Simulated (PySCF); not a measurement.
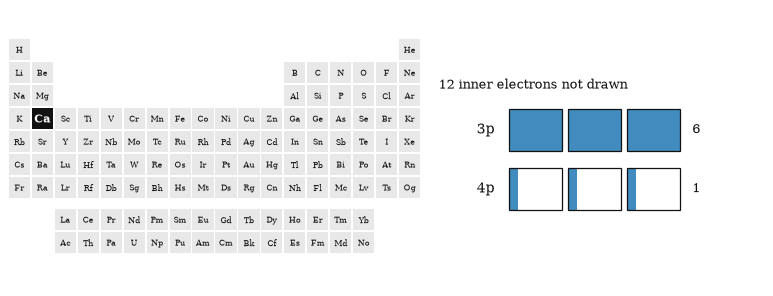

*Left, the place of calcium in the periodic table; right, the outer shells of the nominal configuration: a box for each of the 2l + 1 orbitals, shaded by the share of the shell that is filled, with the electron count at the right.*

Atomic calculation, with input and output: Ca⁺

System: Ca⁺, configuration 1s2 2s2 2p6 3s2 3p6 4p1, multiplicity 2.
Method: unrestricted PBEsol, aug-cc-pwCVQZ-X2C, spin-free X2C-1e, Gaussian nucleus (PySCF).

Input file:
```python
from pyscf import gto, scf, dft, mp, cc
import basis_set_exchange as bse
mol = gto.M(atom="Ca 0 0 0", charge=1, spin=1, symmetry="D2h",
            basis=gto.basis.parse(bse.get_basis("aug-cc-pwCVQZ-X2C", elements=["Ca"], fmt="nwchem")),
            nucmod="G")
mf = dft.UKS(mol, xc="PBEsol").sfx2c1e()
mf.irrep_nelec = {'Ag': (3, 3), 'B1u': (2, 2), 'B2u': (3, 2), 'B3u': (2, 2)}
mf.kernel()
```

The script is an equivalent of what the driver set up; the driver started from orbitals of its own, so the log can be shorter than this script's would be, and it computed the properties (radii, ⟨L²⟩, response) afterwards. It held the occupations shell by shell, which the script's counts by irreducible representation don't always enforce.

Hardware: 1 CPU thread, shared host.

The program's output (extracts):
```
damping factor = 0
level_shift factor = 0
DIIS = <class 'pyscf.scf.diis.CDIIS'>
diis_start_cycle = 1
diis_space = 10
diis_damp = 0
SCF conv_tol = 1e-09
SCF conv_tol_grad = None
number electrons alpha = 10  beta = 9
XC functionals = PBEsol
    J. P. Perdew, A. Ruzsinszky, G. I. Csonka, O. A. Vydrov, G. E. Scuseria, L. A. Constantin, X. Zhou, and K. Burke.,  Phys. Rev. Lett. 100, 136406 (2008)
    J. P. Perdew, A. Ruzsinszky, G. I. Csonka, O. A. Vydrov, G. E. Scuseria, L. A. Constantin, X. Zhou, and K. Burke.,  Phys. Rev. Lett. 100, 136406 (2008)
cycle= 1 E= -679.057873820913  delta_E= -0.0122  |g|= 0.0216  |ddm|= 1.26
cycle= 2 E= -679.05794523213  delta_E= -7.14e-05  |g|= 0.00622  |ddm|= 0.49
cycle= 3 E= -679.057955476093  delta_E= -1.02e-05  |g|= 0.00286  |ddm|= 0.126
cycle= 4 E= -679.05795670774  delta_E= -1.23e-06  |g|= 9.7e-05  |ddm|= 0.0155
cycle= 5 E= -679.05795672337  delta_E= -1.56e-08  |g|= 4.03e-06  |ddm|= 0.0194
cycle= 6 E= -679.057956723384  delta_E= -1.41e-11  |g|= 1.58e-07  |ddm|= 0.000511
converged SCF energy = -679.057956723384  <S^2> = 0.75001674  2S+1 = 2.0000167
```

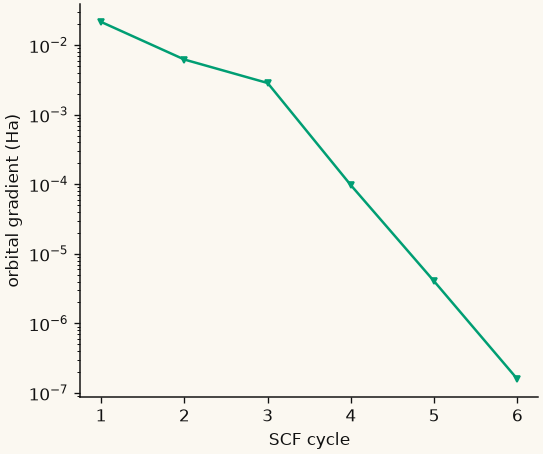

*Convergence: orbital gradient against the SCF cycle.*

The residual falls at every step. It goes from 0.022 to 1.6×10⁻⁷ in 6 steps.

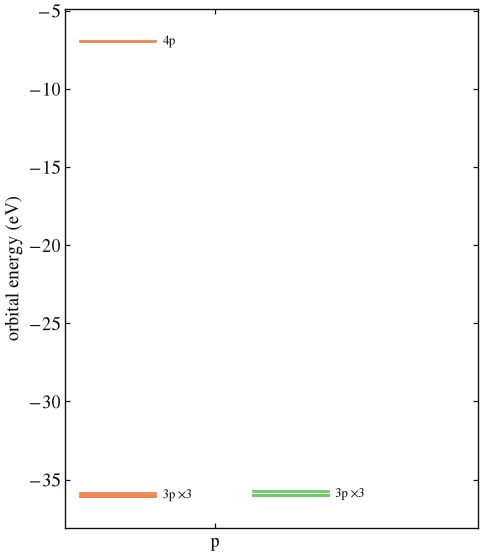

*Orbital energies of the mean field, from the top down to −36.0 eV, by angular momentum, α spin at the left of each column and β at the right; ×n counts the orbitals under one label. Empty levels that the record names by l alone aren't drawn.*

The highest filled orbital is 4p α at −6.96 eV, the lowest empty one s α at −9.68 eV.

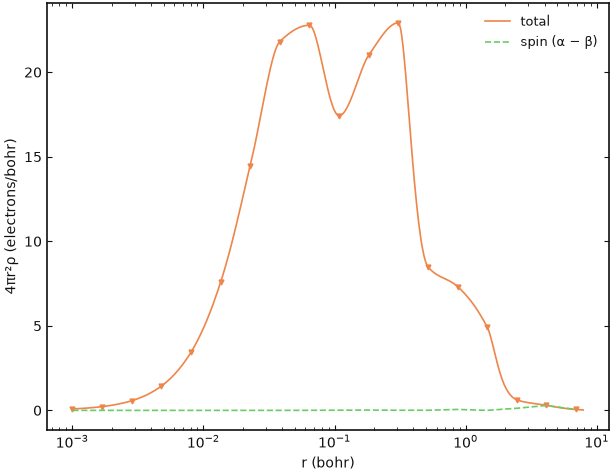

*Spherically averaged radial density 4πr²ρ of the mean field and its spin part; markers are the stored points, which are sparse, and the line is a monotone interpolation between them.*

The largest stored value is 22.9 electrons/bohr at r = 0.31 bohr. Root-mean-square radii of the shells: 1s 0.0889, 2p 0.365, 2s 0.397, 3s 1.24, 3p 1.37, 4p 4.57 bohr.

Summary:

```tsv
quantity	value
outcome	converged
total energy	−679.057957 hartree
⟨S²⟩	0.750
⟨L²⟩	2.01
SCF iterations	6
CPU time	24 s (integrals apart)
```

Notes:

The driver held the occupations shell by shell, and empty s and d levels lie below the filled 4p. This is not the ground configuration of the species. Caveats: unstable response matrix: no polarizability.
